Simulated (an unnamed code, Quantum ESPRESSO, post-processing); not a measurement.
# honeycomb InAs, 2 layers, AA stacking: response to a perpendicular field, part 5 of 6

How does honeycomb InAs, 2 layers, AA stacking respond to a gate-like field without added charge?

Quantum ESPRESSO 7.5; plane-wave DFT, LDA, GBRV ultrasoft pseudopotentials; geometry and cross-check by the unnamed code with PAW datasets.

So far. Step 11 (Ground state: field 0.3 V/Å): The dipole goes from 0.1276 to 0.3218 e Å, 0.6475 e Å per V/Å. Step 12 (Potential by pp.x): The slope in the vacuum is 0.300 eV/Å for an applied 0.30 V/Å, as it should be.

### 13. Bands along a path: field 0.3 V/Å

Input file f3.bands.in:

```
&control
  prefix = 'f3.bands'
  outdir = './out'
  pseudo_dir = './pseudo'
  calculation = 'bands'
  tefield = .true.
  dipfield = .true.
/
&system
  ibrav = 0
  nat = 4
  ntyp = 2
  ecutwfc = 40
  ecutrho = 200
  occupations = 'smearing'
  smearing = 'fd'
  degauss = 0.004
  edir = 3
  emaxpos = 0.97
  eopreg = 0.04
  eamp = 0.00583407
  nbnd = 24
/
&electrons
  conv_thr = 1e-07
  mixing_beta = 0.4
  electron_maxstep = 120
  mixing_mode = 'local-TF'
/
ATOMIC_SPECIES
  As  74.9216  as_lda_v1.uspp.F.UPF
  In  114.8180  in_lda_v1.4.uspp.F.UPF
CELL_PARAMETERS angstrom
  4.32491315612067 -0.00000000000000 -0.00000000000000
  -2.16245657806033 3.74548466236203 0.00000000000000
  -0.00000000000000 -0.00000000000000 21.62000000000000
ATOMIC_POSITIONS crystal
  As  0.666666666667 0.333333333333 0.382647495631
  In  0.333333333333 0.666666666667 0.415073543986
  As  0.666666666667 0.333333333333 0.584825317193
  In  0.333333333333 0.666666666667 0.617453643190
K_POINTS crystal_b
4
  0.0000000000 0.0000000000 0.0000000000 14
  0.5000000000 0.0000000000 0.0000000000 14
  0.3333333333 0.3333333333 0.0000000000 14
  0.0000000000 0.0000000000 0.0000000000 1
```

Started as:

```bash
$ cp -r out/f3.save out/f3.bands.save
$ cp out/f3.xml out/f3.bands.xml
$ OMP_NUM_THREADS=1 mpirun -n 4 pw.x -nk 4 -in f3.bands.in > f3.bands.out
```

Numbers of over 12 decimals in the logs are rounded to 6 here.

The log of the run:

```text
[banner, memory and clock lines left out]
Program PWSCF v.7.5 starts
[citation notice left out]

[...]
bravais-lattice index     =            0
     lattice parameter (alat)  =       8.1729  a.u.
     unit-cell volume          =    2363.4026 (a.u.)^3
     number of atoms/cell      =            4
     number of atomic types    =            2
     number of electrons       =        36.00
     number of Kohn-Sham states=           24
     kinetic-energy cutoff     =      40.0000  Ry
     charge density cutoff     =     200.0000  Ry
     Exchange-correlation=  SLA  PZ   NOGX NOGC
                           (   1   1   0   0   0   0   0)

[...]
PseudoPot. # 1 for As read from file:
     ./pseudo/as_lda_v1.uspp.F.UPF
     Pseudo is Ultrasoft + core correction, Zval =  5.0
     Generated by new atomic code, or converted to UPF format
     Using radial grid of  875 points,  6 beta functions with:
                l(1) =   0
                l(2) =   0
                l(3) =   1
                l(4) =   1
                l(5) =   2
                l(6) =   2
     Q(r) pseudized with  8 coefficients,  rinner =    1.300   1.300   1.300
                                                       1.300   1.300

     PseudoPot. # 2 for In read from file:
     ./pseudo/in_lda_v1.4.uspp.F.UPF
     Pseudo is Ultrasoft + core correction, Zval = 13.0
     Generated by new atomic code, or converted to UPF format
     Using radial grid of  889 points,  6 beta functions with:
                l(1) =   0
                l(2) =   0
                l(3) =   1
                l(4) =   1
                l(5) =   2
                l(6) =   2
     Q(r) pseudized with  6 coefficients,  rinner =    1.400   1.400   1.400
                                                       1.400   1.400

     atomic species   valence    mass     pseudopotential
     As                5.00    74.92160     As( 1.00)
     In               13.00   114.81800     In( 1.00)

     No symmetry found

[...]
number of k points=    43  Fermi-Dirac smearing, width (Ry)=  0.0040
[...]
Dense  grid:   112995 G-vectors     FFT dimensions: (  40,  40, 192)

     Smooth grid:    80997 G-vectors     FFT dimensions: (  36,  36, 180)

     The potential is recalculated from file :
     ./out/f3.bands.save/charge-density

     negative rho (up, down):  2.966E-04 0.000E+00

     Adding external electric field

     Computed dipole along edir(3) :
        Dipole                0.6081 Ry au,          1.5457 Debye
        Dipole field          0.0032 Ry au,

        E field amplitude [Ha a.u.]:  5.8341E-03
        Potential amp.        0.2040 Ry
        Total length         39.2216 bohr

     Starting wfcs are   26 randomized atomic wfcs

     Band Structure Calculation
     Davidson diagonalization with overlap

     ethr =  2.78E-10,  avg # of iterations = 55.9

     End of band structure calculation

          k = 0.0000 0.0000 0.0000 ( 10121 PWs)   bands (ev):

   -15.8815 -15.7861 -15.7861 -15.6983 -15.6983 -15.5213 -15.4227 -15.4227
   -15.3350 -15.3350 -12.4290 -12.0072  -4.5928  -3.7494  -1.9110  -1.9110
    -1.5022  -1.5022  -1.1520  -0.7919   1.3946   2.4797   2.9040   2.9928

          k = 0.0357 0.0206 0.0000 ( 10113 PWs)   bands (ev):

   -15.8815 -15.7864 -15.7857 -15.6985 -15.6980 -15.5212 -15.4231 -15.4223
   -15.3351 -15.3346 -12.4189 -11.9971  -4.5919  -3.7764  -2.0763  -1.9332
    -1.7102  -1.5243  -0.9786  -0.5805   1.4091   2.4740   2.9039   2.9629

[...]
```

This step gave:

| Quantity | Value |
| --- | --- |
| gap by band count | 0.2277 eV |

Band numbers count within the set of bands kept for display. The electronic bands at the labelled points (eV, zero at the highest filled level of the SCF mesh; v1 is the highest filled band, c1 the lowest empty one):

| point | v4 | v3 | v2 | v1 | c1 | c2 | c3 | c4 |
| --- | --- | --- | --- | --- | --- | --- | --- | --- |
| Γ | -0.53 | -0.53 | -0.12 | -0.12 | 0.23 | 0.59 | 2.77 | 3.86 |
| M | -1.79 | -1.37 | -1.34 | -0.45 | 0.81 | 1.42 | 2.24 | 2.63 |
| K | -3.17 | -2.74 | -0.88 | 0.00 | 0.72 | 1.88 | 4.02 | 5.20 |
| Γ | -0.53 | -0.53 | -0.12 | -0.12 | 0.23 | 0.59 | 2.77 | 3.86 |

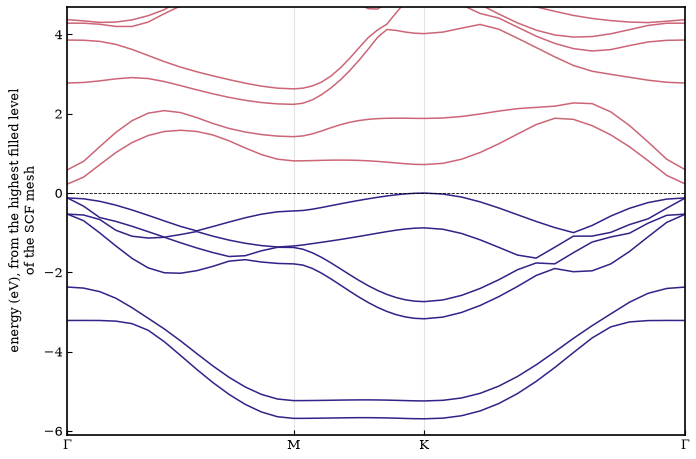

Electronic bands along the path; lines of filled and empty bands in two colours.

Upper empty bands that drop with the field can be states of the vacuum, held by the sawtooth; they depend on the cell's width.

Along this path the valence top lies at K and the conduction bottom at Γ.

### 14. Valence density

plot_num = 0 writes the valence density.

Input file f0.rho.in:

```
&inputpp
  prefix = 'f0'
  outdir = './out'
  filplot = 'f0.rho.dat'
  plot_num = 0
/
```

Started as:

```bash
$ OMP_NUM_THREADS=1 mpirun -n 4 pp.x -in f0.rho.in > f0.rho.out
```

The log of the run:

```text
[banner, memory and clock lines left out]
Program POST-PROC v.7.5 starts

          URL

     ./out/f0.save/

     IMPORTANT: XC functional enforced from input :
     Exchange-correlation= PZ
                           (   1   1   0   0   0   0   0)
     Any further DFT definition will be discarded
     Please, verify this is what you really want

     negative rho (up, down):  2.963E-04 0.000E+00

     Adding external electric field

     Computed dipole along edir(3) :
        Dipole                0.2410 Ry au,          0.6127 Debye
        Dipole field          0.0013 Ry au,

        Potential amp.       -0.1005 Ry
        Total length         39.2216 bohr

     Calling punch_plot, plot_num =   0
     Writing data to file  f0.rho.dat
     Message from routine chdens:
     namelist plot not found or invalid, exiting
```

Numbers from this step:

```
electrons by integration : 36.00 e
```

Mean over planes. The valence density, planar mean by z:

| z (Å) | valence density, planar mean (e/Å³) |
| --- | --- |
| 4 | 1.1e-5 |
| 5 | 1.8e-4 |
| 6 | 0.00292 |
| 7 | 0.0421 |
| 8 | 0.221 |
| 9 | 0.829 |
| 10 | 0.0770 |
| 11 | 0.0228 |
| 12 | 0.157 |
| 13 | 0.640 |
| 14 | 0.239 |
| 15 | 0.0157 |
| 16 | 0.00127 |
| 17 | 9.8e-5 |
| 18 | 7.2e-6 |

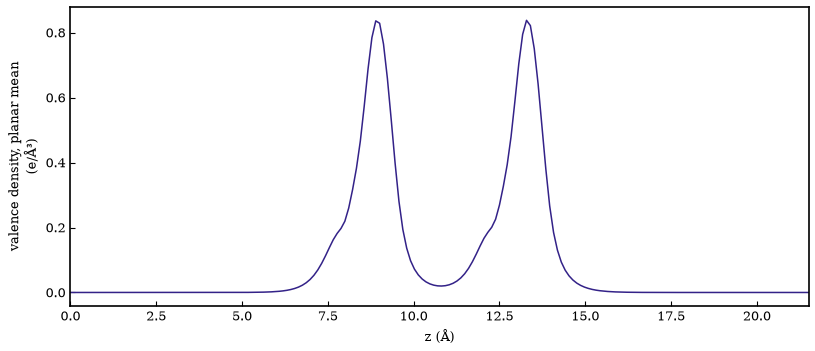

Valence density, planar mean, plotted against z.

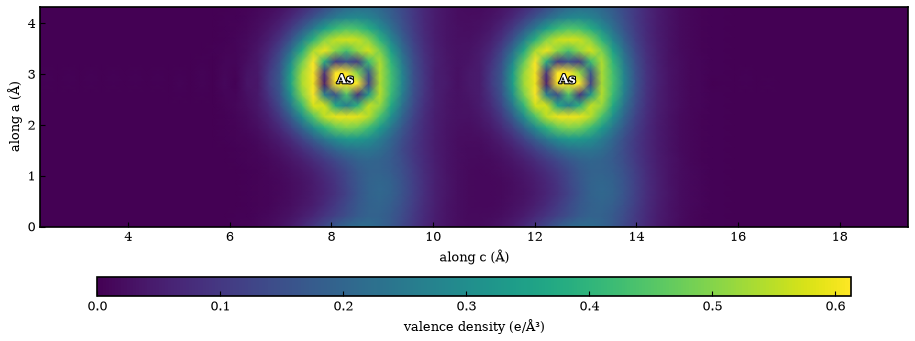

Valence density in the ca plane at fractional y = 0.333, with atoms of As within 0.2 Å of it. It is the smooth field of the valence electrons, not physical close to the nuclei. The far vacuum is left out of the map.

The density integrates to 36.000 electrons, as the 36 of the input ask.

### 15. Density by pp.x

Input file f2.rho.in:

```
&inputpp
  prefix = 'f2'
  outdir = './out'
  filplot = 'f2.rho.dat'
  plot_num = 0
/
```

Started as:

```bash
$ OMP_NUM_THREADS=1 mpirun -n 4 pp.x -in f2.rho.in > f2.rho.out
```

### 16. Charge moved by a field of 0.2 V/Å

Numbers from this step:

```
largest charge moved across a plane : 0.001111 e/Å²
dipole step                         : -1.452 eV
```

The planar mean oscillates, so the rows of the table below give means over windows of 1.69 Å about each position, cut where the curve ends. Its maxima inside the range that stand out by 2 % of the span (Å: e/Å³): 7.2: 7.1e-4, 8.9: 1.5e-4, 11.7: 3.5e-4, 13.3: 1.8e-5. Its minima: 8.4: -2.2e-5, 9.9: -3.2e-4, 12.7: -1.0e-4, 14.4: -6.6e-4.

The planar mean by z; means over each step:

| z (Å) | planar mean (e/Å³) |
| --- | --- |
| 0.84 | 4.3e-9 |
| 2.54 | 2.2e-7 |
| 4.23 | 9.4e-6 |
| 5.92 | 2.2e-4 |
| 7.61 | 4.0e-4 |
| 9.30 | -8.0e-5 |
| 10.99 | 5.9e-5 |
| 12.68 | 2.0e-5 |
| 14.37 | -4.7e-4 |
| 16.05 | -1.4e-4 |
| 17.75 | -6.0e-6 |
| 19.44 | -1.4e-7 |
| 21.12 | -3.4e-9 |

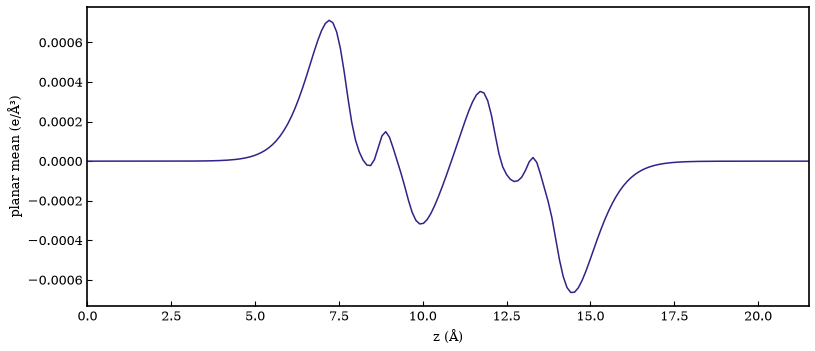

Planar mean, plotted against z.

The running integral, electrons below z by z:

| z (Å) | running integral, electrons below z (e/Å²) |
| --- | --- |
| 2 | 1.7e-8 |
| 3 | 1.8e-7 |
| 4 | 1.7e-6 |
| 5 | 1.6e-5 |
| 6 | 1.2e-4 |
| 7 | 5.6e-4 |
| 8 | 0.00105 |
| 9 | 0.00110 |
| 10 | 9.4e-4 |
| 11 | 8.1e-4 |
| 12 | 0.00108 |
| 13 | 0.00105 |
| 14 | 9.1e-4 |
| 15 | 3.2e-4 |
| 16 | 5.7e-5 |
| 17 | 7.4e-6 |
| 18 | 8.1e-7 |
| 19 | 8.1e-8 |

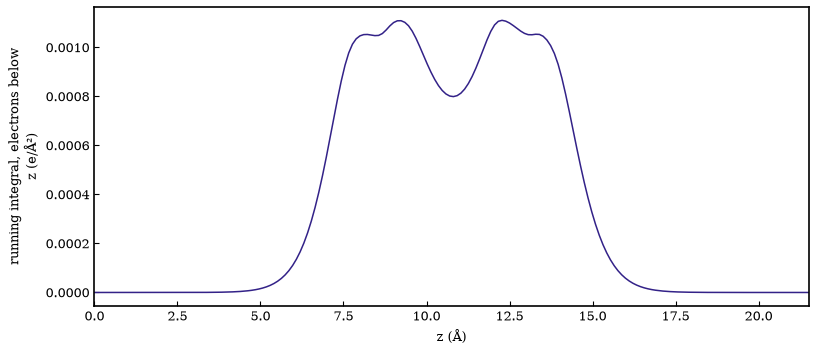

Running integral, electrons below z, plotted against z.

### 17. Polarisability from the dipole between 0 and 0.1 V/A

This step gave:

* change of slope in the vacuum: 0.09998 eV/Å
* polarisability a cell: 9.400 Å³
* sheet polarisability 4πα/A: 7.292 Å

Table of change of the potential energy, second field less first by z:

| z (Å) | change of the potential energy, second field less first (eV) |
| --- | --- |
| 0 | -0.361 |
| 2 | -0.520 |
| 4 | -0.320 |
| 6 | -0.124 |
| 8 | -0.0240 |
| 10 | -0.0169 |
| 12 | 0.0211 |
| 14 | 0.0290 |
| 16 | 0.154 |
| 18 | 0.351 |
| 20 | 0.551 |

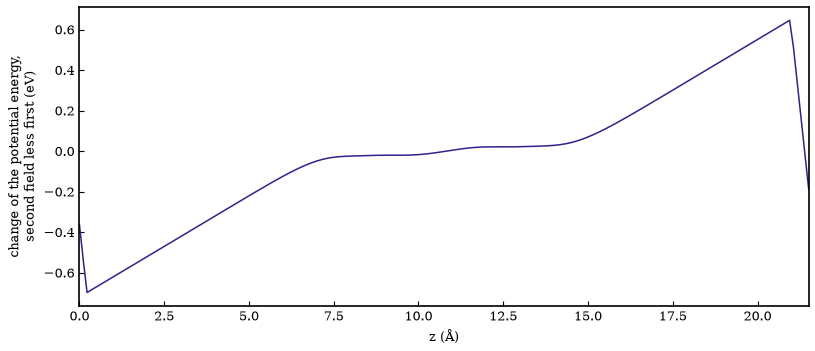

Change of the potential energy, second field less first against z.

### 18. Dipole against field

Dipole along the normal, dipole moment against applied field:

| applied field (V/Å) | dipole along the normal, dipole moment (e·Å) |
| --- | --- |
| 0.000 | 0.128 |
| 0.100 | 0.193 |
| 0.200 | 0.258 |
| 0.300 | 0.322 |

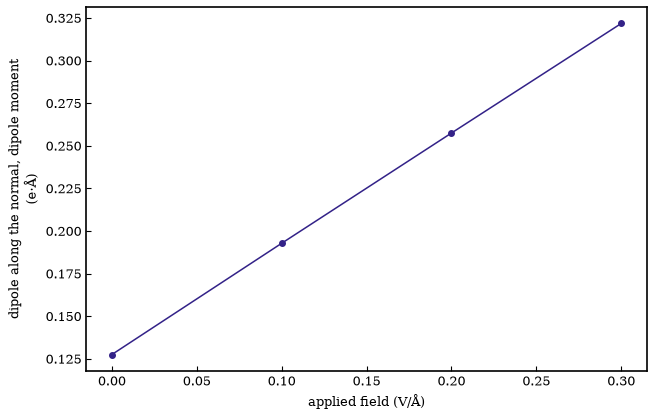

Dipole along the normal, dipole moment, plotted against applied field.

### 19. The same in the unnamed code: field 0.1 V/Å

A second code with its own PAW datasets, on the same atoms.

Level of this step: plane-wave DFT, PBE, unnamed-code PAW (unnamed code).

Input file input.yaml:

```yaml
crystal:
  lattice:
    - [4.3249131561, 0.0, 0.0]
    - [-2.1624565781, 3.7454846624, 0.0]
    - [0.0, 0.0, 21.62]
  atoms:
    - { symbol: As, position: [0.6666666667, 0.3333333333, 0.3826474956] }
    - { symbol: In, position: [0.3333333333, 0.6666666667, 0.415073544] }
    - { symbol: As, position: [0.6666666667, 0.3333333333, 0.5848253172] }
    - { symbol: In, position: [0.3333333333, 0.6666666667, 0.6174536432] }
kpoints:
  mp_grid: { grid: [6, 6, 1] }
hamiltonian:
  xc: pbe
scf:
  occupations: { method: fermi_dirac, width: 0.054 }
  convergence: { dr2_threshold: 1.0e-09 }
efield:
  axis: 3
  dipole_correction: true
  ramp_position: 0.97
  ramp_width: 0.04
  amplitude: 0.1
output:
  write_potential: true
  write_density: true
  volumetric_format: npy
```

Started as:

```bash
$ dft run input.yaml --threads 4 --pin off --max-ram 8192MiB --backend cpu --events-out ev --progress --plain --runs-dir out
```

The log of the run:

```text
[...]
Crystal: 4 atoms, lattice volume = 350.220 Å³
Basis set: ecut = 420 eV, 6847 PW (Γ)
Bands: 34, of which v1, the nominal top of the filled ones, is band 28 counted from 1 (27 counted from 0)
Symmetry: 6 space group operations
[...]
k-points: 7 of 36 (time reversal used)
[...]
SCF iter   1: F=—  HF=-20908.161982 eV  |F-HF|=—  |Δ(HF+E_count)|=         —  Δρ=1.93e-2  dr2=3.44e0  ethr=3.10e-3  p=0.069 e·Å  D=3.54e-2 V/Å  ΔV_dip=-0.77 eV  dr2_dipole=3.59e-1  V_vac-E_F(+/−)=6.39/5.15 eV  ⟨swp⟩=7.1  Hψ=1104  notcnv=0
[...]
SCF iter  13: F=-20907.289270 eV  HF=-20907.289270 eV  |F-HF|=6.77e-10  |Δ(HF+E_count)|=   5.82e-9  Δρ=1.66e-7  dr2=9.04e-11  ethr=1.79e-12  p=0.212 e·Å  D=1.09e-1 V/Å  ΔV_dip=-2.37 eV  dr2_dipole=6.20e-12  V_vac-E_F(+/−)=4.21/4.57 eV  ⟨swp⟩=11.0  Hψ=754  notcnv=0
SCF 1 converged in 13 iterations: F = -20907.289270 eV  dr2 = 9.04e-11
[...]
WARN: The output density's exchange-correlation potential varies sharply where the density is thin. Do not read a vacuum level from v_tot or v_xc, or from such a field of the output density. On a cell that repeats whose density bears no net charge and no dipole along the vacuum's axis use v_es (v_loc + v_h of the components); under efield.dipole_correction with no amplitude use v_es + v_field, which holds any externa [...]
SCF converged after 13 iterations
Free energy (F): -20907.289270 eV
[...]
Internal energy: -20907.285763 eV  (E = F + TS)
E sigma→0 (E₀):  -20907.287517 eV
Entropy (-TS):   -0.003506 eV (-0.877 meV/atom)
Fermi energy:    -0.533631 eV
Dipole field:    D = 0.109471 V/Å  (p = 0.211875 e·Å, saw-weighted, corrected)
Work function:   not extracted (applied field tilts the vacuum); planar V_es + V_field profile in the machine report
[...]
--- Band table (eV; the first three rows and the last of 7) ---
  k-point 0: bands = [... 24 lower, -1.3938, -1.3938, -0.7462, -0.7462, -0.4494, 0.1501, 1.7966, 3.2804, ... 2 higher]
  k-point 1: bands = [... 24 lower, -2.5655, -1.7831, -1.7827, -1.1341, 0.6717, 1.4258, 1.9970, 2.9299, ... 2 higher]
  k-point 2: bands = [... 24 lower, -2.5862, -2.3826, -1.7333, -1.4761, 0.6404, 1.1103, 1.7735, 2.3376, ... 2 higher]
  k-point 6: bands = [... 24 lower, -3.9898, -3.3291, -1.6953, -0.6766, -0.0053, 1.2320, 3.2995, 4.4530, ... 2 higher]
```

The job ended after 4 s (4 threads; peak memory 0.61 GiB; 13 s of CPU time).

Read from the output:

| Item | Value |
| --- | --- |
| free energy | -20907.2893 eV |
| energy at zero smearing | -20907.2875 eV |
| smearing term TS | 0.003506 eV |
| Fermi energy | -0.5336 eV |
| gap by band count | 0.2272 eV |
| dipole along the normal | 0.2119 e·Å |

At 0.1 V/Å the unnamed code's dipole is 0.2119 e Å against 0.1928 from pw.x, under another functional.

### 20. Cross-check with the unnamed code: field -0.1 V/Å

input.yaml, as its differences from the input of step 19:

```diff
@@ -22,3 +22,3 @@
   ramp_width: 0.04
-  amplitude: 0.1
+  amplitude: -0.1
 output:
```

The log of the run:

```text
[...]
Crystal: 4 atoms, lattice volume = 350.220 Å³
Basis set: ecut = 420 eV, 6847 PW (Γ)
Bands: 34, of which v1, the nominal top of the filled ones, is band 28 counted from 1 (27 counted from 0)
Symmetry: 6 space group operations
[...]
k-points: 7 of 36 (time reversal used)
[...]
k-point 0: bands = [... 24 lower, -1.4799, -1.4799, -0.7355, -0.7355, -0.5183, 0.1778, 1.5436, 3.0419, ... 2 higher]
  k-point 1: bands = [... 24 lower, -2.6281, -1.8688, -1.7821, -1.1234, 0.5884, 1.4293, 1.8011, 2.8852, ... 2 higher]
  k-point 2: bands = [... 24 lower, -2.6628, -2.4687, -1.7227, -1.4825, 0.5392, 1.0860, 1.6987, 2.3241, ... 2 higher]
  k-point 6: bands = [... 24 lower, -4.0762, -3.3179, -1.7726, -0.6724, -0.0925, 1.2018, 3.2011, 4.3683, ... 2 higher]
[key lines of the parts left out:]
SCF converged after 13 iterations
Free energy (F): -20907.259949 eV
Fermi energy:    -0.561625 eV
Dipole field:    D = 0.041836 V/Å  (p = 0.080971 e·Å, saw-weighted, corrected)
```

Wall time 3.5 s (4 threads); peak memory 0.61 GiB.

This step gave:

- free energy: -20907.2599 eV
- energy at zero smearing: -20907.2574 eV
- smearing term TS: 0.005112 eV
- Fermi energy: -0.5616 eV
- gap by band count: 0.1541 eV
- dipole along the normal: 0.08097 e·Å

### 21. Dipole against field, the unnamed code

The dipole along the normal, dipole moment by applied field:

| applied field (V/Å) | dipole along the normal, dipole moment (e·Å) |
| --- | --- |
| -0.1000 | 0.0810 |
| 0.0000 | 0.147 |
| 0.1000 | 0.212 |

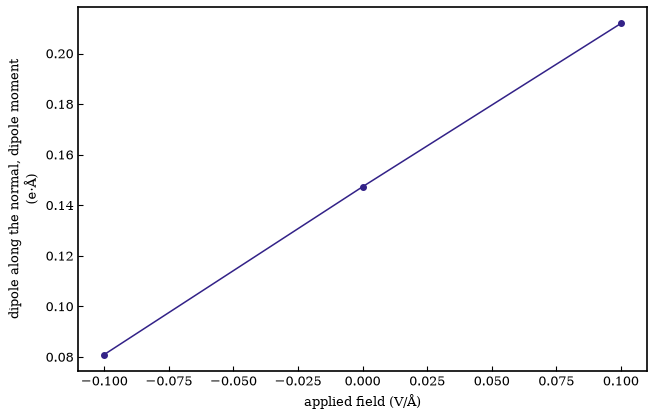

Dipole along the normal, dipole moment, plotted against applied field.

[end of part 5 of 6]

[Logs are printed without paths, hosts, clocks, repeated set-up lines and the standing remarks that a program may print on its own settings, such as how far it seeks lower states.]

[Hosts, paths, dates, database ids (printed as entryN), source tags and the programs' standing remarks are cut or masked in the printed files.]

[Maps of the electrostatic potential energy from the unnamed code leave out the sawtooth potential of an applied field or a dipole correction, so their vacuum need not be flat; planar profiles and work functions include it.]
